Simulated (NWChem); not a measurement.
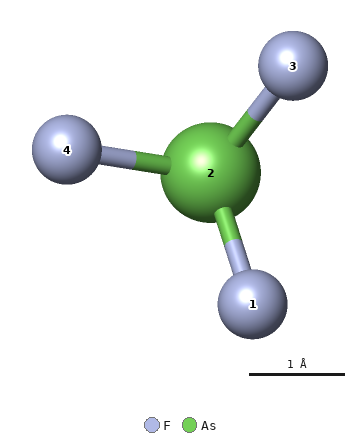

*The structure as given in the input (ball-and-stick view, seen on its broad side; atoms are numbered from 1 in the order of the input).*

Bond lengths as drawn: As–F 1.72 Å.

**AsF$_{3}$: NMR shielding calculation**

The run: NMR shielding calculation of AsF$_{3}$ (arsenic trifluoride). Method and program: wB97X/DGauss-DZVP, RKS (NWChem 7.3.0).

The geometry comes from this level: PBE0-D4/def2-TZVP.

### Input file
```
echo
start asf3
title "AsF3"
memory stack 880 mb heap 220 mb global 1100 mb

geometry noautosym nocenter noautoz
   F       -0.445870       0.395590       1.362650
   As      -0.461950      -0.457240      -0.125630
   F        1.203970      -0.865930      -0.112740
   F       -0.296160       0.927580      -1.124280
end

basis spherical bse
   F library DGauss-DZVP
   As library DGauss-DZVP
end

dft
   xc wb97x
   grid fine
   convergence energy 1e-08
   maxiter 100
   mulliken
   noprint "final vectors analysis"
end

property
   shielding
end

task dft property
```

Machine: 1 thread of Intel Xeon @ 2.50GHz (Skylake/Cascade Lake), 64 GiB of memory available, shared host.

Command:
```bash
nwchem asf3.nw > asf3.out
```

### Log
```
============================== echo of input deck ==============================
echo
start asf3
title "AsF3"
memory stack 880 mb heap 220 mb global 1100 mb

geometry noautosym nocenter noautoz
   F       -0.445870       0.395590       1.362650
   As      -0.461950      -0.457240      -0.125630
   F        1.203970      -0.865930      -0.112740
   F       -0.296160       0.927580      -1.124280
end

basis spherical bse
   F library DGauss-DZVP
   As library DGauss-DZVP
end

dft
   xc wb97x
   grid fine
   convergence energy 1e-08
   maxiter 100
   mulliken
   noprint "final vectors analysis"
end

property
   shielding
end

task dft property
================================================================================

             Northwest Computational Chemistry Package (NWChem) 7.3.0
             --------------------------------------------------------

           Job information
           ---------------

    nwchem branch   = 7.3.0
    use scalapack   = T
    input           = asf3.nw
    prefix          = asf3.
    data base       = ./asf3.db
    status          = startup
    nproc           =        1

           Memory information
           ------------------

    heap     =     28835834 doubles =      220.0 Mbytes
    stack    =    115343359 doubles =      880.0 Mbytes
    global   =    144179200 doubles =     1100.0 Mbytes (distinct from heap & stack)
    total    =    288358393 doubles =     2200.0 Mbytes
    verify   = yes
    hardfail = no

           Directory information
           ---------------------

  0 permanent = .
  0 scratch   = .

                                NWChem Input Module
                                -------------------

                                       AsF3
                                       ----

 Scaling coordinates for geometry "geometry" by  1.889725989
 (inverse scale =  0.529177249)

                             Geometry "geometry" -> ""
                             -------------------------

 Output coordinates in angstroms (scale by  1.889725989 to convert to a.u.)

  No.       Tag          Charge          X              Y              Z
 ---- ---------------- ---------- -------------- -------------- --------------
    1 F                    9.0000    -0.44587000     0.39559000     1.36265000
    2 As                  33.0000    -0.46195000    -0.45724000    -0.12563000
    3 F                    9.0000     1.20397000    -0.86593000    -0.11274000
    4 F                    9.0000    -0.29616000     0.92758000    -1.12428000

      Atomic Mass
      -----------

      F                 18.998400
      As                74.921600

 Effective nuclear repulsion energy (a.u.)     325.3400332720

            Nuclear Dipole moment (a.u.)
            ----------------------------
        X                 Y               Z
 ---------------- ---------------- ----------------
   -20.9511841655   -20.7373994644    -5.6977506227

            XYZ format geometry
            -------------------
     4
 geometry
 F                    -0.44587000     0.39559000     1.36265000
 As                   -0.46195000    -0.45724000    -0.12563000
 F                     1.20397000    -0.86593000    -0.11274000
 F                    -0.29616000     0.92758000    -1.12428000

 ==============================================================================
                                internuclear distances
 ------------------------------------------------------------------------------
       center one      |      center two      | atomic units |  angstroms
 ------------------------------------------------------------------------------
    2 As               |   1 F                |     3.24161  |     1.71539
    3 F                |   2 As               |     3.24157  |     1.71537
    4 F                |   2 As               |     3.24159  |     1.71538
 ------------------------------------------------------------------------------
                         number of included internuclear distances:          3
 ==============================================================================

 ==============================================================================
                                 internuclear angles
 ------------------------------------------------------------------------------
        center 1       |       center 2       |       center 3       |  degrees
 ------------------------------------------------------------------------------
    1 F                |   2 As               |   3 F                |    95.90
    1 F                |   2 As               |   4 F                |    95.90
    3 F                |   2 As               |   4 F                |    95.90
 ------------------------------------------------------------------------------
                            number of included internuclear angles:          3
 ==============================================================================

                      Basis "ao basis" -> "" (spherical)
                      -----
  [basis functions not shown]

 Summary of "ao basis" -> "" (spherical)
 ------------------------------------------------------------------------------
       Tag                 Description            Shells   Functions and Types
 ---------------- ------------------------------  ------  ---------------------
 F                        DGauss-DZVP                6       14   3s2p1d
 As                       DGauss-DZVP               11       27   5s4p2d

                              NWChem Property Module
                              ----------------------

                                       AsF3

  itol2e modified to match energy
  convergence criterion.

                                 NWChem DFT Module
                                 -----------------

                                       AsF3

 Summary of "ao basis" -> "ao basis" (spherical)
 ------------------------------------------------------------------------------
       Tag                 Description            Shells   Functions and Types
 ---------------- ------------------------------  ------  ---------------------
 F                        DGauss-DZVP                6       14   3s2p1d
 As                       DGauss-DZVP               11       27   5s4p2d

  int_init: cando_txs set to always be  F
  Caching 1-el integrals

            General Information
            -------------------
          SCF calculation type: DFT
          Wavefunction type:  closed shell.
          No. of atoms     :     4
          No. of electrons :    60
           Alpha electrons :    30
            Beta electrons :    30
          Charge           :     0
          Spin multiplicity:     1
          Use of symmetry is: off; symmetry adaption is: off
          Maximum number of iterations: 100
          This is a Direct SCF calculation.
          AO basis - number of functions:    69
                     number of shells:    29
          Convergence on energy requested:  1.00D-08
          Convergence on density requested:  1.00D-05
          Convergence on gradient requested:  5.00D-04

              XC Information
              --------------
                       wb97x  Method XC Functional
                     Hartree-Fock (Exact) Exchange  1.000
                         wb97x Exchange Functional  1.000
                      wb97x Correlation Functional  1.000

           Range-Separation Parameters
           ---------------------------
           Alpha           :  0.16
           Beta            :  0.84
           Gamma           :  0.30
           Short-Range HF  :     F

             Grid Information
             ----------------
          Grid used for XC integration:  fine
          Radial quadrature: Mura-Knowles
          Angular quadrature: Lebedev.
          Tag              B.-S. Rad. Rad. Pts. Rad. Cut. Ang. Pts.
          ---              ---------- --------- --------- ---------
          F                   0.50       70           7.0       590
          As                  1.15      140           7.0       974
          Grid pruning is: on
          Number of quadrature shells:   350
          Spatial weights used:  Erf1

          Convergence Information
          -----------------------
          Convergence aids based upon iterative change in
          total energy or number of iterations.
          Levelshifting, if invoked, occurs when the
          HOMO/LUMO gap drops below (HL_TOL):  1.00D-02
          DIIS, if invoked, will attempt to extrapolate
          using up to (NFOCK): 10 stored Fock matrices.

                    Damping( 0%)  Levelshifting(0.5)       DIIS
                  --------------- ------------------- ---------------
          dE  on:    start            ASAP                start
          dE off:    2 iters        100 iters           100 iters

      Screening Tolerance Information
      -------------------------------
          Density screening/tol_rho:  1.00D-11
          AO Gaussian exp screening on grid/accAOfunc:  18
          CD Gaussian exp screening on grid/accCDfunc:  20
          XC Gaussian exp screening on grid/accXCfunc:  20
          Schwarz screening/accCoul:  1.00D-09

      Superposition of Atomic Density Guess
      -------------------------------------

 Sum of atomic energies:       -2531.79740271

      Non-variational initial energy
      ------------------------------

 Total energy =   -2532.146364
 1-e energy   =   -4178.400305
 2-e energy   =    1320.913907
 HOMO         =      -0.365203
 LUMO         =       0.032223

   Time after variat. SCF:      0.6

     ---------------------------------------------
      Total Density - Mulliken Population Analysis
     ---------------------------------------------

    Atom       Charge   Shell Charges
 -----------   ------   -------------------------------------------------------
    1 F    9     9.59   2.00  1.00  0.93  4.26  1.39  0.00
    2 As  33    31.23   2.00  2.00  2.00  0.98  0.84  6.00  6.02  1.09  0.10  9.94  0.26
    3 F    9     9.59   2.00  1.00  0.93  4.26  1.39  0.00
    4 F    9     9.59   2.00  1.00  0.93  4.26  1.39  0.00
   Time prior to 1st pass:      0.6

 Grid_pts file          = ./asf3.gridpts.0
 Record size in doubles =  12289        No. of grid_pts per rec  =   3070
 Max. records in memory =    124        Max. recs in file   = *********

           Memory utilization after 1st SCF pass:
           Heap Space remaining (MW):        0.00                  12
          Stack Space remaining (MW):      115.34           115342836

   convergence    iter        energy       DeltaE   RMS-Dens  Diis-err    time
 ---------------- ----- ----------------- --------- --------- ---------  ------
 d= 0,ls=0.0,diis     1  -2534.9109672364 -2.86D+03  2.09D-02  1.16D+00     4.0
 d= 0,ls=0.0,diis     2  -2534.9168554723 -5.89D-03  8.55D-03  1.42D+00     7.2
 d= 0,ls=0.0,diis     3  -2535.0384468004 -1.22D-01  7.85D-04  8.57D-03    10.6
 d= 0,ls=0.0,diis     4  -2535.0391810823 -7.34D-04  2.22D-04  2.47D-04    14.0
 d= 0,ls=0.0,diis     5  -2535.0392113518 -3.03D-05  7.83D-05  5.62D-06    17.4
  Resetting Diis
 d= 0,ls=0.0,diis     6  -2535.0392136619 -2.31D-06  2.45D-05  3.92D-07    20.9
 d= 0,ls=0.0,diis     7  -2535.0392138500 -1.88D-07  3.10D-06  1.38D-08    24.2
 d= 0,ls=0.0,diis     8  -2535.0392138560 -5.93D-09  1.56D-06  1.97D-09    27.7

         Total DFT energy =    -2535.039213855979
      One electron energy =    -4175.841930805647
           Coulomb energy =     1429.713130087704
    Exchange-Corr. energy =     -114.250446410018
 Nuclear repulsion energy =      325.340033271983

 Numeric. integr. density =       60.000000231151

     Total iterative time =     27.0s

     ---------------------------------------------
      Total Density - Mulliken Population Analysis
     ---------------------------------------------

    Atom       Charge   Shell Charges
 -----------   ------   -------------------------------------------------------
    1 F    9     9.35   2.00  0.99  0.94  4.05  1.37  0.01
    2 As  33    31.95   2.00  2.00  2.00  1.18  0.62  6.00  6.01  1.70  0.07  9.92  0.44
    3 F    9     9.35   2.00  0.99  0.94  4.05  1.37  0.01
    4 F    9     9.35   2.00  0.99  0.94  4.05  1.37  0.01

     -------------------------------------------
      Total Density - Lowdin Population Analysis
     -------------------------------------------

    Atom       Charge   Shell Charges
 -----------   ------   -------------------------------------------------------
    1 F    9     9.28   1.99  0.96  0.83  3.86  1.62  0.01
    2 As  33    32.16   2.00  2.00  1.99  0.93  0.70  5.99  5.85  1.62  0.43  9.82  0.83
    3 F    9     9.28   1.99  0.96  0.83  3.86  1.62  0.01
    4 F    9     9.28   1.99  0.96  0.83  3.86  1.62  0.01

 center of mass
 --------------
 x =  -0.37007428 y =  -0.36629835 z =  -0.10064312

 moments of inertia (a.u.)
 ------------------
         373.578724149058          62.705688318753          17.224980901400
          62.705688318753         372.289037283321          17.051636730592
          17.224980901400          17.051636730592         314.908999718939

     Multipole analysis of the density
     ---------------------------------

     L   x y z        total         alpha         beta         nuclear
     -   - - -        -----         -----         ----         -------
     0   0 0 0     -0.000000    -30.000000    -30.000000     60.000000

     1   1 0 0     -0.751318     10.099933     10.099933    -20.951184
     1   0 1 0     -0.743714      9.996843      9.996843    -20.737399
     1   0 0 1     -0.204369      2.746691      2.746691     -5.697751

     2   2 0 0    -23.958284    -52.451118    -52.451118     80.943953
     2   1 1 0      1.435005     12.274362     12.274362    -23.113719
     2   1 0 1      0.394252      3.371542      3.371542     -6.348832
     2   0 2 0    -23.987753    -52.703716    -52.703716     81.419679
     2   0 1 1      0.390236      3.337717      3.337717     -6.285197
     2   0 0 2    -25.301008    -63.935653    -63.935653    102.570299

          -----------------------------------------
          Chemical Shielding Tensors (GIAO, in ppm)
          -----------------------------------------

  int_init: cando_txs set to always be  F
                                NWChem CPHF Module
                                ------------------

  int_init: cando_txs set to always be  F
  scftype          =     RHF
  nclosed          =       30
  nopen            =        0
  variables        =     1170
  # of vectors     =        3
  tolerance        = 0.10D-03
  level shift      = 0.00D+00
  max iterations   =       50
  max subspace     =       30

 SCF residual:    4.1839281182688302E-005

Iterative solution of linear equations
  No. of variables     1170
  No. of equations        3
  Maximum subspace       30
        Iterations       50
       Convergence  1.0D-04
        Start time     49.6

   iter   nsub   residual    time
   ----  ------  --------  ---------
     1      3    1.12D+00      54.1
     2      6    1.25D-01      58.6
     3      9    1.43D-02      63.0
     4     12    1.45D-03      67.3
     5     15    3.26D-04      71.7
     6     18    2.88D-05      76.2

 Wrote CPHF data to ./asf3.shieldcphf

  int_init: cando_txs set to always be  F
 Calc. par tensor-> nonrel
      Atom:    1  F
        Diamagnetic
    451.2157     -0.8037     -0.9853
     -0.8037    460.6170     17.3354
     -0.9853     17.3354    483.7104

        Paramagnetic
   -328.7645    -25.3109     71.0343
    -25.3109   -225.1836     82.6118
     71.0343     82.6118   -209.4748

        Total Shielding Tensor
    122.4512    -26.1146     70.0490
    -26.1146    235.4334     99.9472
     70.0490     99.9472    274.2356

           isotropic =     210.7067
          anisotropy =     228.4382

          Principal Components and Axis System
                 1           2           3
              362.9989    200.9067     68.2146

      1         0.1671     -0.5888      0.7908
      2         0.5867      0.7040      0.4003
      3         0.7924     -0.3971     -0.4631

      Atom:    2  As
        Diamagnetic
   2865.9230     -1.7929     -0.4925
     -1.7929   2865.9598     -0.4876
     -0.4925     -0.4876   2867.6003

        Paramagnetic
  -1747.0244    226.6632     62.2698
    226.6632  -1751.6757     61.6410
     62.2698     61.6410  -1959.0768

        Total Shielding Tensor
   1118.8986    224.8703     61.7773
    224.8703   1114.2842     61.1534
     61.7773     61.1534    908.5235

           isotropic =    1047.2354
          anisotropy =     466.5584

          Principal Components and Axis System
                 1           2           3
             1358.2743    891.7242    891.7077

      1         0.6978     -0.3395     -0.6307
      2         0.6907      0.0856      0.7181
      3         0.1898      0.9367     -0.2942

      Atom:    3  F
        Diamagnetic
    489.6418    -11.4377     -0.1506
    -11.4377    454.4115     -0.0683
     -0.1506     -0.0683    451.4873

        Paramagnetic
   -127.6083     -1.1558      7.1580
     -1.1558   -379.7055    -27.6901
      7.1580    -27.6901   -256.0755

        Total Shielding Tensor
    362.0335    -12.5935      7.0074
    -12.5935     74.7061    -27.7583
      7.0074    -27.7583    195.4119

           isotropic =     210.7171
          anisotropy =     228.4143

          Principal Components and Axis System
                 1           2           3
              362.9933    200.9277     68.2304

      1         0.9976     -0.0588      0.0368
      2        -0.0484     -0.2088      0.9768
      3         0.0497      0.9762      0.2112

      Atom:    4  F
        Diamagnetic
    451.3655      1.8262     -1.7247
      1.8262    477.4080    -20.0996
     -1.7247    -20.0996    466.7683

        Paramagnetic
   -310.1644     16.6838    -80.8812
     16.6838   -161.4319    -57.5755
    -80.8812    -57.5755   -291.8080

        Total Shielding Tensor
    141.2011     18.5099    -82.6059
     18.5099    315.9761    -77.6751
    -82.6059    -77.6751    174.9603

           isotropic =     210.7125
          anisotropy =     228.4256

          Principal Components and Axis System
                 1           2           3
              362.9962    200.9202     68.2211

      1         0.2424     -0.6476      0.7224
      2         0.8545      0.4952      0.1572
      3        -0.4595      0.5791      0.6734

 Task  times  cpu:       76.6s     wall:       76.6s
 Total times  cpu:       76.6s     wall:       76.6s
```

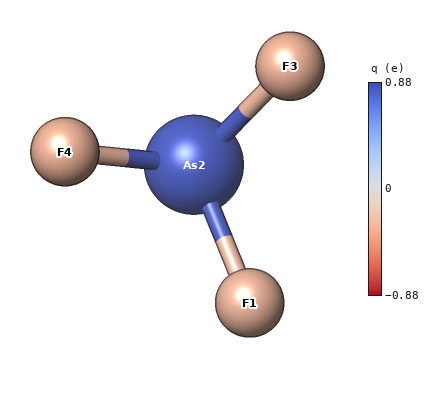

*Löwdin charges, as the colour of each atom (ball-and-stick view, seen at a tilt; atoms are numbered from 1 in the order of the input).*

By element: F −0.28 and As +0.84 e.

### Key numbers

```tsv
quantity	value
outcome	converged
total energy	−2535.039214 hartree
basis functions	69
dipole moment	2.74 D
isotropic shielding, F	210.7 ppm
isotropic shielding, As	1047.2 ppm
wall time	77 s
peak memory	0.11 GiB
```
